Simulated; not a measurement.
Molecular dynamics, with input and output: C2H7FMg (part 1 of 3)

System: C2H7FMg.
Method: RHF/def2-SVP.

It belongs to a series of runs on one base structure; here: dynamics from the highest image of the converged band. Figures and captions count atoms from 1; the log counts them from 0 in places.

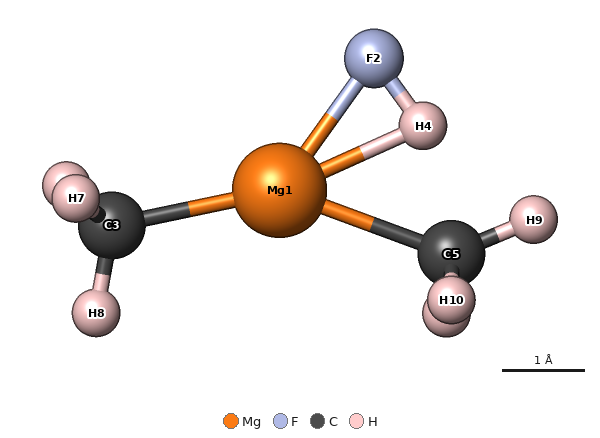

The input geometry (ball-and-stick view, seen at a tilt; atoms are numbered from 1 in the order of the input). Sticks mark near contacts.

### The input
```yaml
crystal:
  periodic: [false, false, false]
  atoms:
    - { symbol: Mg, position_ang: [0.18547, 0.368361, 0.062542] }
    - { symbol: F, position_ang: [0.818705, 0.963617, -1.743242] }
    - { symbol: C, position_ang: [0.213876, 1.1032, 2.039139] }
    - { symbol: H, position_ang: [0.35667, 0.053954, -1.842803] }
    - { symbol: C, position_ang: [-0.427412, -1.276153, -1.352594] }
    - { symbol: H, position_ang: [-0.137921, 2.139198, 2.095217] }
    - { symbol: H, position_ang: [1.22154, 1.085865, 2.469008] }
    - { symbol: H, position_ang: [-0.426313, 0.510547, 2.701908] }
    - { symbol: H, position_ang: [-0.347042, -1.479279, -2.427558] }
    - { symbol: H, position_ang: [0.044257, -2.139669, -0.866274] }
    - { symbol: H, position_ang: [-1.501928, -1.329741, -1.13534] }
basis:
  gaussian: { orbitals: def2-SVP }
hamiltonian:
  xc: hf
md:
  timestep: 0.5
  n_steps: 200
  ensemble: nve
  temperature: 100.0
  initial_velocities: maxwell_boltzmann
  seed: 5536
```

Command:
```bash
dft run input.yaml --threads 2 --pin off --max-ram 3072MiB --backend cpu --events-out ev --progress --plain --runs-dir out
```

### The program's output
```
Engine: dft, aarch64-unknown-linux-gnu
Functional definition: HF
  exchange = exact_x
  correlation = 0
1002 factors; integrals over basis functions are off by at most 3.7e-4 eV
mean field evaluation 1: about -10299.8306 eV, gradient 3.6e1 eV
mean field evaluation 2: about -10299.9387 eV, gradient 3.6e1 eV
mean field evaluation 4: about -10302.9209 eV, gradient 2.6e0 eV
mean field evaluation 8: about -10302.9535 eV, gradient 2.0e-4 eV
mean field -10302.95354969 eV, -378.6265593583 hartree, gradient 3.2e-5 eV, S^2 0.000000; 0 other end points of the search recorded, 0 dependent functions left out
the calculation of the forces begins
reference -10302.95354969 eV, -378.6265593583 hartree; 20, 20 occupied and 75, 75 virtual orbitals, 1002 factors
md step     0: t =     0.00 fs  T =   100.0 K  F+E_penalty+E_count = -10302.95354969 eV  E_kin = 0.116334 eV  conserved = -10302.83721569 eV  (33 SCF iters)
these checks for a lower state are left out or cut short: starts, cluster_reference, orbital_swaps, neighbouring_geometries, increment
1002 factors; integrals over basis functions are off by at most 3.8e-4 eV
mean field evaluation 16: about -10302.9506 eV, gradient 9.0e-3 eV
mean field -10302.95063291 eV, -378.6264521686 hartree, gradient 7.9e-6 eV, S^2 0.000000; 0 other end points of the search recorded, 0 dependent functions left out
the calculation of the forces begins
reference -10302.95063291 eV, -378.6264521686 hartree; 20, 20 occupied and 75, 75 virtual orbitals, 1002 factors
md step     1: t =     0.50 fs  T =    97.5 K  F+E_penalty+E_count = -10302.95063291 eV  E_kin = 0.113463 eV  conserved = -10302.83716950 eV  (37 SCF iters)
[... from here on the SCF iterations and repeated set-up lines of each step are left out, up to the last step ...]
md step     2: t =     1.00 fs  T =    90.9 K  F+E_penalty+E_count = -10302.94274122 eV  E_kin = 0.105721 eV  conserved = -10302.83702019 eV  (37 SCF iters)
md step     3: t =     1.50 fs  T =    82.0 K  F+E_penalty+E_count = -10302.93224893 eV  E_kin = 0.095432 eV  conserved = -10302.83681709 eV  (37 SCF iters)
md step     4: t =     2.00 fs  T =    73.7 K  F+E_penalty+E_count = -10302.92233735 eV  E_kin = 0.085698 eV  conserved = -10302.83663930 eV  (37 SCF iters)
md step     5: t =     2.50 fs  T =    68.1 K  F+E_penalty+E_count = -10302.91577306 eV  E_kin = 0.079212 eV  conserved = -10302.83656069 eV  (37 SCF iters)
md step     6: t =     3.00 fs  T =    66.3 K  F+E_penalty+E_count = -10302.91377986 eV  E_kin = 0.077168 eV  conserved = -10302.83661150 eV  (37 SCF iters)
md step     7: t =     3.50 fs  T =    67.7 K  F+E_penalty+E_count = -10302.91557796 eV  E_kin = 0.078816 eV  conserved = -10302.83676209 eV  (37 SCF iters)
md step     8: t =     4.00 fs  T =    70.4 K  F+E_penalty+E_count = -10302.91883190 eV  E_kin = 0.081892 eV  conserved = -10302.83694035 eV  (37 SCF iters)
md step     9: t =     4.50 fs  T =    71.9 K  F+E_penalty+E_count = -10302.92074675 eV  E_kin = 0.083676 eV  conserved = -10302.83707072 eV  (37 SCF iters)
md step    10: t =     5.00 fs  T =    70.6 K  F+E_penalty+E_count = -10302.91923851 eV  E_kin = 0.082132 eV  conserved = -10302.83710689 eV  (37 SCF iters)
md step    11: t =     5.50 fs  T =    65.9 K  F+E_penalty+E_count = -10302.91367245 eV  E_kin = 0.076628 eV  conserved = -10302.83704399 eV  (37 SCF iters)
md step    12: t =     6.00 fs  T =    58.5 K  F+E_penalty+E_count = -10302.90496734 eV  E_kin = 0.068056 eV  conserved = -10302.83691120 eV  (37 SCF iters)
md step    13: t =     6.50 fs  T =    50.2 K  F+E_penalty+E_count = -10302.89516218 eV  E_kin = 0.058408 eV  conserved = -10302.83675458 eV  (37 SCF iters)
md step    14: t =     7.00 fs  T =    43.0 K  F+E_penalty+E_count = -10302.88669506 eV  E_kin = 0.050073 eV  conserved = -10302.83662198 eV  (37 SCF iters)
md step    15: t =     7.50 fs  T =    38.8 K  F+E_penalty+E_count = -10302.88164570 eV  E_kin = 0.045095 eV  conserved = -10302.83655051 eV  (27 SCF iters)
md step    16: t =     8.00 fs  T =    38.3 K  F+E_penalty+E_count = -10302.88113962 eV  E_kin = 0.044580 eV  conserved = -10302.83655959 eV  (26 SCF iters)
md step    17: t =     8.50 fs  T =    41.6 K  F+E_penalty+E_count = -10302.88503437 eV  E_kin = 0.048387 eV  conserved = -10302.83664778 eV  (26 SCF iters)
md step    18: t =     9.00 fs  T =    47.4 K  F+E_penalty+E_count = -10302.89194288 eV  E_kin = 0.055150 eV  conserved = -10302.83679306 eV  (27 SCF iters)
md step    19: t =     9.50 fs  T =    53.8 K  F+E_penalty+E_count = -10302.89958966 eV  E_kin = 0.062633 eV  conserved = -10302.83695633 eV  (33 SCF iters)
md step    20: t =    10.00 fs  T =    58.8 K  F+E_penalty+E_count = -10302.90543739 eV  E_kin = 0.068348 eV  conserved = -10302.83708914 eV  (37 SCF iters)
md step    21: t =    10.50 fs  T =    60.4 K  F+E_penalty+E_count = -10302.90745599 eV  E_kin = 0.070310 eV  conserved = -10302.83714560 eV  (37 SCF iters)
md step    22: t =    11.00 fs  T =    58.2 K  F+E_penalty+E_count = -10302.90483434 eV  E_kin = 0.067735 eV  conserved = -10302.83709892 eV  (37 SCF iters)
md step    23: t =    11.50 fs  T =    52.8 K  F+E_penalty+E_count = -10302.89837645 eV  E_kin = 0.061419 eV  conserved = -10302.83695754 eV  (37 SCF iters)
md step    24: t =    12.00 fs  T =    46.0 K  F+E_penalty+E_count = -10302.89034166 eV  E_kin = 0.053570 eV  conserved = -10302.83677125 eV  (37 SCF iters)
md step    25: t =    12.50 fs  T =    40.4 K  F+E_penalty+E_count = -10302.88365365 eV  E_kin = 0.047037 eV  conserved = -10302.83661694 eV  (26 SCF iters)
md step    26: t =    13.00 fs  T =    38.0 K  F+E_penalty+E_count = -10302.88071296 eV  E_kin = 0.044149 eV  conserved = -10302.83656393 eV  (25 SCF iters)
md step    27: t =    13.50 fs  T =    39.3 K  F+E_penalty+E_count = -10302.88234076 eV  E_kin = 0.045704 eV  conserved = -10302.83663687 eV  (37 SCF iters)
md step    28: t =    14.00 fs  T =    43.5 K  F+E_penalty+E_count = -10302.88740675 eV  E_kin = 0.050605 eV  conserved = -10302.83680136 eV  (37 SCF iters)
md step    29: t =    14.50 fs  T =    48.5 K  F+E_penalty+E_count = -10302.89335182 eV  E_kin = 0.056368 eV  conserved = -10302.83698342 eV  (37 SCF iters)
md step    30: t =    15.00 fs  T =    51.8 K  F+E_penalty+E_count = -10302.89731847 eV  E_kin = 0.060210 eV  conserved = -10302.83710815 eV  (37 SCF iters)
md step    31: t =    15.50 fs  T =    51.7 K  F+E_penalty+E_count = -10302.89731123 eV  E_kin = 0.060179 eV  conserved = -10302.83713218 eV  (37 SCF iters)
md step    32: t =    16.00 fs  T =    48.0 K  F+E_penalty+E_count = -10302.89288899 eV  E_kin = 0.055834 eV  conserved = -10302.83705473 eV  (37 SCF iters)
md step    33: t =    16.50 fs  T =    41.5 K  F+E_penalty+E_count = -10302.88520327 eV  E_kin = 0.048294 eV  conserved = -10302.83690918 eV  (37 SCF iters)
md step    34: t =    17.00 fs  T =    34.2 K  F+E_penalty+E_count = -10302.87649503 eV  E_kin = 0.039749 eV  conserved = -10302.83674571 eV  (37 SCF iters)
md step    35: t =    17.50 fs  T =    28.1 K  F+E_penalty+E_count = -10302.86931216 eV  E_kin = 0.032698 eV  conserved = -10302.83661409 eV  (26 SCF iters)
md step    36: t =    18.00 fs  T =    25.1 K  F+E_penalty+E_count = -10302.86572000 eV  E_kin = 0.029169 eV  conserved = -10302.83655096 eV  (26 SCF iters)
md step    37: t =    18.50 fs  T =    25.9 K  F+E_penalty+E_count = -10302.86671345 eV  E_kin = 0.030141 eV  conserved = -10302.83657254 eV  (26 SCF iters)
md step    38: t =    19.00 fs  T =    30.3 K  F+E_penalty+E_count = -10302.87195397 eV  E_kin = 0.035282 eV  conserved = -10302.83667230 eV  (26 SCF iters)
md step    39: t =    19.50 fs  T =    37.0 K  F+E_penalty+E_count = -10302.87987364 eV  E_kin = 0.043051 eV  conserved = -10302.83682272 eV  (33 SCF iters)
md step    40: t =    20.00 fs  T =    44.0 K  F+E_penalty+E_count = -10302.88811774 eV  E_kin = 0.051137 eV  conserved = -10302.83698063 eV  (37 SCF iters)
md step    41: t =    20.50 fs  T =    49.1 K  F+E_penalty+E_count = -10302.89423588 eV  E_kin = 0.057140 eV  conserved = -10302.83709613 eV  (37 SCF iters)
md step    42: t =    21.00 fs  T =    51.0 K  F+E_penalty+E_count = -10302.89647082 eV  E_kin = 0.059345 eV  conserved = -10302.83712592 eV  (37 SCF iters)
md step    43: t =    21.50 fs  T =    49.3 K  F+E_penalty+E_count = -10302.89442767 eV  E_kin = 0.057378 eV  conserved = -10302.83705003 eV  (37 SCF iters)
md step    44: t =    22.00 fs  T =    45.1 K  F+E_penalty+E_count = -10302.88936077 eV  E_kin = 0.052474 eV  conserved = -10302.83688690 eV  (37 SCF iters)
md step    45: t =    22.50 fs  T =    40.5 K  F+E_penalty+E_count = -10302.88385849 eV  E_kin = 0.047163 eV  conserved = -10302.83669591 eV  (37 SCF iters)
md step    46: t =    23.00 fs  T =    38.1 K  F+E_penalty+E_count = -10302.88090789 eV  E_kin = 0.044350 eV  conserved = -10302.83655772 eV  (27 SCF iters)
md step    47: t =    23.50 fs  T =    39.6 K  F+E_penalty+E_count = -10302.88265316 eV  E_kin = 0.046117 eV  conserved = -10302.83653614 eV  (27 SCF iters)
md step    48: t =    24.00 fs  T =    45.4 K  F+E_penalty+E_count = -10302.88942645 eV  E_kin = 0.052784 eV  conserved = -10302.83664272 eV  (37 SCF iters)
md step    49: t =    24.50 fs  T =    53.9 K  F+E_penalty+E_count = -10302.89957436 eV  E_kin = 0.062745 eV  conserved = -10302.83682954 eV  (37 SCF iters)
md step    50: t =    25.00 fs  T =    62.9 K  F+E_penalty+E_count = -10302.91018538 eV  E_kin = 0.073169 eV  conserved = -10302.83701598 eV  (37 SCF iters)
md step    51: t =    25.50 fs  T =    69.8 K  F+E_penalty+E_count = -10302.91832324 eV  E_kin = 0.081193 eV  conserved = -10302.83712982 eV  (37 SCF iters)
md step    52: t =    26.00 fs  T =    73.1 K  F+E_penalty+E_count = -10302.92214948 eV  E_kin = 0.085013 eV  conserved = -10302.83713680 eV  (37 SCF iters)
md step    53: t =    26.50 fs  T =    72.6 K  F+E_penalty+E_count = -10302.92147843 eV  E_kin = 0.084432 eV  conserved = -10302.83704642 eV  (37 SCF iters)
md step    54: t =    27.00 fs  T =    69.4 K  F+E_penalty+E_count = -10302.91765627 eV  E_kin = 0.080757 eV  conserved = -10302.83689933 eV  (37 SCF iters)
md step    55: t =    27.50 fs  T =    65.5 K  F+E_penalty+E_count = -10302.91294385 eV  E_kin = 0.076196 eV  conserved = -10302.83674764 eV  (37 SCF iters)
md step    56: t =    28.00 fs  T =    62.8 K  F+E_penalty+E_count = -10302.90970295 eV  E_kin = 0.073065 eV  conserved = -10302.83663772 eV  (37 SCF iters)
md step    57: t =    28.50 fs  T =    62.8 K  F+E_penalty+E_count = -10302.90966023 eV  E_kin = 0.073062 eV  conserved = -10302.83659867 eV  (37 SCF iters)
md step    58: t =    29.00 fs  T =    66.0 K  F+E_penalty+E_count = -10302.91343294 eV  E_kin = 0.076794 eV  conserved = -10302.83663873 eV  (34 SCF iters)
md step    59: t =    29.50 fs  T =    71.9 K  F+E_penalty+E_count = -10302.92039174 eV  E_kin = 0.083646 eV  conserved = -10302.83674555 eV  (37 SCF iters)
md step    60: t =    30.00 fs  T =    79.1 K  F+E_penalty+E_count = -10302.92885674 eV  E_kin = 0.091967 eV  conserved = -10302.83688998 eV  (37 SCF iters)
md step    61: t =    30.50 fs  T =    85.6 K  F+E_penalty+E_count = -10302.93656681 eV  E_kin = 0.099535 eV  conserved = -10302.83703153 eV  (37 SCF iters)
md step    62: t =    31.00 fs  T =    89.6 K  F+E_penalty+E_count = -10302.94132810 eV  E_kin = 0.104202 eV  conserved = -10302.83712644 eV  (37 SCF iters)
md step    63: t =    31.50 fs  T =    89.9 K  F+E_penalty+E_count = -10302.94170832 eV  E_kin = 0.104570 eV  conserved = -10302.83713862 eV  (37 SCF iters)
md step    64: t =    32.00 fs  T =    86.4 K  F+E_penalty+E_count = -10302.93759284 eV  E_kin = 0.100539 eV  conserved = -10302.83705396 eV  (37 SCF iters)
md step    65: t =    32.50 fs  T =    80.4 K  F+E_penalty+E_count = -10302.93037925 eV  E_kin = 0.093486 eV  conserved = -10302.83689319 eV  (37 SCF iters)
md step    66: t =    33.00 fs  T =    73.9 K  F+E_penalty+E_count = -10302.92262804 eV  E_kin = 0.085915 eV  conserved = -10302.83671256 eV  (37 SCF iters)
md step    67: t =    33.50 fs  T =    69.3 K  F+E_penalty+E_count = -10302.91717565 eV  E_kin = 0.080591 eV  conserved = -10302.83658508 eV  (37 SCF iters)
md step    68: t =    34.00 fs  T =    68.3 K  F+E_penalty+E_count = -10302.91600907 eV  E_kin = 0.079443 eV  conserved = -10302.83656627 eV  (37 SCF iters)
md step    69: t =    34.50 fs  T =    71.1 K  F+E_penalty+E_count = -10302.91942097 eV  E_kin = 0.082757 eV  conserved = -10302.83666394 eV  (37 SCF iters)
md step    70: t =    35.00 fs  T =    76.6 K  F+E_penalty+E_count = -10302.92589302 eV  E_kin = 0.089060 eV  conserved = -10302.83683335 eV  (37 SCF iters)
md step    71: t =    35.50 fs  T =    82.3 K  F+E_penalty+E_count = -10302.93277793 eV  E_kin = 0.095776 eV  conserved = -10302.83700158 eV  (37 SCF iters)
md step    72: t =    36.00 fs  T =    86.2 K  F+E_penalty+E_count = -10302.93741985 eV  E_kin = 0.100316 eV  conserved = -10302.83710339 eV  (37 SCF iters)
md step    73: t =    36.50 fs  T =    86.9 K  F+E_penalty+E_count = -10302.93817171 eV  E_kin = 0.101065 eV  conserved = -10302.83710711 eV  (37 SCF iters)
md step    74: t =    37.00 fs  T =    84.1 K  F+E_penalty+E_count = -10302.93490839 eV  E_kin = 0.097888 eV  conserved = -10302.83702026 eV  (37 SCF iters)
md step    75: t =    37.50 fs  T =    79.1 K  F+E_penalty+E_count = -10302.92893255 eV  E_kin = 0.092053 eV  conserved = -10302.83687926 eV  (37 SCF iters)
md step    76: t =    38.00 fs  T =    73.7 K  F+E_penalty+E_count = -10302.92241943 eV  E_kin = 0.085687 eV  conserved = -10302.83673246 eV  (37 SCF iters)
md step    77: t =    38.50 fs  T =    69.7 K  F+E_penalty+E_count = -10302.91765996 eV  E_kin = 0.081036 eV  conserved = -10302.83662431 eV  (35 SCF iters)
md step    78: t =    39.00 fs  T =    68.6 K  F+E_penalty+E_count = -10302.91635354 eV  E_kin = 0.079769 eV  conserved = -10302.83658453 eV  (27 SCF iters)
md step    79: t =    39.50 fs  T =    70.9 K  F+E_penalty+E_count = -10302.91912861 eV  E_kin = 0.082506 eV  conserved = -10302.83662301 eV  (27 SCF iters)
md step    80: t =    40.00 fs  T =    76.2 K  F+E_penalty+E_count = -10302.92537908 eV  E_kin = 0.088649 eV  conserved = -10302.83672963 eV  (27 SCF iters)
md step    81: t =    40.50 fs  T =    83.0 K  F+E_penalty+E_count = -10302.93342701 eV  E_kin = 0.096551 eV  conserved = -10302.83687635 eV  (26 SCF iters)
md step    82: t =    41.00 fs  T =    89.4 K  F+E_penalty+E_count = -10302.94097298 eV  E_kin = 0.103950 eV  conserved = -10302.83702278 eV  (37 SCF iters)
md step    83: t =    41.50 fs  T =    93.4 K  F+E_penalty+E_count = -10302.94575002 eV  E_kin = 0.108628 eV  conserved = -10302.83712249 eV  (37 SCF iters)
md step    84: t =    42.00 fs  T =    93.8 K  F+E_penalty+E_count = -10302.94625484 eV  E_kin = 0.109119 eV  conserved = -10302.83713614 eV  (37 SCF iters)
md step    85: t =    42.50 fs  T =    90.5 K  F+E_penalty+E_count = -10302.94235170 eV  E_kin = 0.105304 eV  conserved = -10302.83704779 eV  (37 SCF iters)
md step    86: t =    43.00 fs  T =    84.8 K  F+E_penalty+E_count = -10302.93549330 eV  E_kin = 0.098614 eV  conserved = -10302.83687973 eV  (37 SCF iters)
md step    87: t =    43.50 fs  T =    78.8 K  F+E_penalty+E_count = -10302.92834534 eV  E_kin = 0.091652 eV  conserved = -10302.83669367 eV  (27 SCF iters)
md step    88: t =    44.00 fs  T =    75.0 K  F+E_penalty+E_count = -10302.92381666 eV  E_kin = 0.087248 eV  conserved = -10302.83656915 eV  (27 SCF iters)
md step    89: t =    44.50 fs  T =    75.0 K  F+E_penalty+E_count = -10302.92383800 eV  E_kin = 0.087274 eV  conserved = -10302.83656443 eV  (27 SCF iters)
md step    90: t =    45.00 fs  T =    78.9 K  F+E_penalty+E_count = -10302.92848018 eV  E_kin = 0.091797 eV  conserved = -10302.83668282 eV  (26 SCF iters)
md step    91: t =    45.50 fs  T =    85.1 K  F+E_penalty+E_count = -10302.93590959 eV  E_kin = 0.099041 eV  conserved = -10302.83686882 eV  (26 SCF iters)
md step    92: t =    46.00 fs  T =    91.3 K  F+E_penalty+E_count = -10302.94323249 eV  E_kin = 0.106194 eV  conserved = -10302.83703861 eV  (37 SCF iters)
md step    93: t =    46.50 fs  T =    95.1 K  F+E_penalty+E_count = -10302.94777950 eV  E_kin = 0.110657 eV  conserved = -10302.83712250 eV  (37 SCF iters)
md step    94: t =    47.00 fs  T =    95.5 K  F+E_penalty+E_count = -10302.94818834 eV  E_kin = 0.111094 eV  conserved = -10302.83709421 eV  (37 SCF iters)
md step    95: t =    47.50 fs  T =    92.7 K  F+E_penalty+E_count = -10302.94483317 eV  E_kin = 0.107859 eV  conserved = -10302.83697438 eV  (37 SCF iters)
md step    96: t =    48.00 fs  T =    88.3 K  F+E_penalty+E_count = -10302.93952783 eV  E_kin = 0.102714 eV  conserved = -10302.83681417 eV  (37 SCF iters)
md step    97: t =    48.50 fs  T =    84.3 K  F+E_penalty+E_count = -10302.93474235 eV  E_kin = 0.098071 eV  conserved = -10302.83667181 eV  (26 SCF iters)
md step    98: t =    49.00 fs  T =    82.6 K  F+E_penalty+E_count = -10302.93269644 eV  E_kin = 0.096105 eV  conserved = -10302.83659172 eV  (26 SCF iters)
md step    99: t =    49.50 fs  T =    84.3 K  F+E_penalty+E_count = -10302.93464960 eV  E_kin = 0.098055 eV  conserved = -10302.83659437 eV  (27 SCF iters)
md step   100: t =    50.00 fs  T =    89.3 K  F+E_penalty+E_count = -10302.94056444 eV  E_kin = 0.103889 eV  conserved = -10302.83667504 eV  (36 SCF iters)
md step   101: t =    50.50 fs  T =    96.6 K  F+E_penalty+E_count = -10302.94917407 eV  E_kin = 0.112366 eV  conserved = -10302.83680833 eV  (26 SCF iters)
md step   102: t =    51.00 fs  T =   104.4 K  F+E_penalty+E_count = -10302.95838355 eV  E_kin = 0.121428 eV  conserved = -10302.83695592 eV  (37 SCF iters)
md step   103: t =    51.50 fs  T =   110.7 K  F+E_penalty+E_count = -10302.96588392 eV  E_kin = 0.128809 eV  conserved = -10302.83707470 eV  (37 SCF iters)
md step   104: t =    52.00 fs  T =   114.1 K  F+E_penalty+E_count = -10302.96983906 eV  E_kin = 0.132712 eV  conserved = -10302.83712681 eV  (37 SCF iters)
md step   105: t =    52.50 fs  T =   113.8 K  F+E_penalty+E_count = -10302.96948036 eV  E_kin = 0.132389 eV  conserved = -10302.83709107 eV  (37 SCF iters)
md step   106: t =    53.00 fs  T =   110.4 K  F+E_penalty+E_count = -10302.96542326 eV  E_kin = 0.128449 eV  conserved = -10302.83697441 eV  (37 SCF iters)
```

Timing: the run behind this (11 atoms in its input) took 2.6 min of wall time on 2 threads of Arm Neoverse V1, with a peak memory of 0.16 GiB. The host was shared with other jobs. The program was a development build.
